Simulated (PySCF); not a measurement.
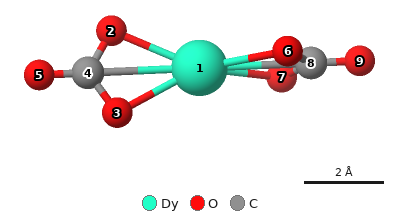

This is the input geometry for a relaxation of DyC₂O₆ (charge −1). A ball-and-stick model, seen at a tilt.

Level of theory: PySCF 2.14.0, RKS PBE, Dy lcecp-1-SVP with ECP55, O def2-SVP, C def2-SVP; non-relativistic Hamiltonian with scalar-relativistic core potentials; density fitting.

The input:
```
mol = gto.M(atom='''
Dy     0.00000     0.00000     0.00000
O      0.77780     0.77780     2.18640
O     -0.77780    -0.77780     2.18640
C     -0.00000     0.00000     2.86640
O     -0.00000     0.00000     4.11640
O      0.77780    -0.77780    -2.18640
O     -0.77780     0.77780    -2.18640
C      0.00000    -0.00000    -2.86640
O      0.00000    -0.00000    -4.11640''',
    basis={'Dy': 'lcecp-1-SVP', 'O': 'def2-SVP', 'C': 'def2-SVP'},
    ecp={'Dy': 'lcecp-1-SVP'},
    charge=-1, spin=0)
mf = dft.RKS(mol, xc='PBE')
mf.grids.atom_grid = (50, 194)  # f atoms: at least (60, 302), unpruned
mf = mf.density_fit()  # Dy AutoAux, O def2-universal-JKFIT, C def2-universal-JKFIT
mf.conv_tol = 1e-08; mf.max_cycle = 55
mf.kernel(dm0)
# quasi-Newton relaxation in Cartesian coordinates to a largest gradient under 0.00045 Eh/bohr, steps kept in the point group
```

Command:
```bash
OMP_NUM_THREADS=4 python run.py
```

Q: What does the optimiser find from here?

A: The largest moves after the best rigid fit, 0.32 Å, are those of O2, O3, O6 and O7. Largest moves by element: O 0.32 Å, C 0.23 Å. Dy stays in place. Some distances before and after: Dy1–O2 2.448 → 2.181 Å, Dy1–C4 2.866 → 2.632 Å, O2–C4 1.293 → 1.367 Å, C4–O5 1.250 → 1.222 Å. Among the angles between lasting bonds that change: O2–Dy1–O3 53.4° → 62.5°, O2–Dy1–O6 142.9° → 136.9°, O2–C4–O3 116.6° → 111.8°. After 7 geometry steps the energy has fallen by 42.8 kcal/mol. The largest force component goes from 3.8 to 0.002 eV/Å.

History of the run:

| step | E − E(0), kcal/mol | largest force component, eV/Å |
| --- | --- | --- |
| 0 | 0.00 | 3.8471 |
| 1 | -22.35 | 1.4535 |
| 2 | -35.50 | 1.8239 |
| 3 | -41.29 | 1.0024 |
| 4 | -42.60 | 0.7605 |
| 5 | -42.76 | 0.1757 |
| 6 | -42.77 | 0.0076 |
| 7 | -42.77 | 0.0020 |

The structure at the end:

```xyz
9

Dy    0.0000    0.0000    0.0000
O     0.8004    0.8004    1.8646
O    -0.8005   -0.8005    1.8646
C     0.0000    0.0000    2.6315
O     0.0000    0.0000    3.8533
O     0.8005   -0.8004   -1.8646
O    -0.8004    0.8005   -1.8646
C     0.0000    0.0000   -2.6315
O     0.0000    0.0000   -3.8533
```

After the run, drawn alike:

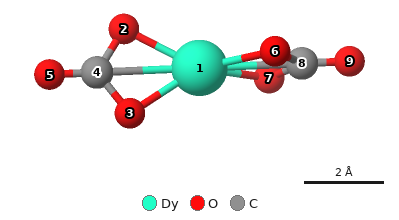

Limits of the set-up: the basis has no diffuse functions, which an anion needs.

Cost: the PySCF run behind this (9 atoms in its input) needed 33 s (wall time) on 4 threads of Arm Neoverse V2. The host was shared with other jobs.
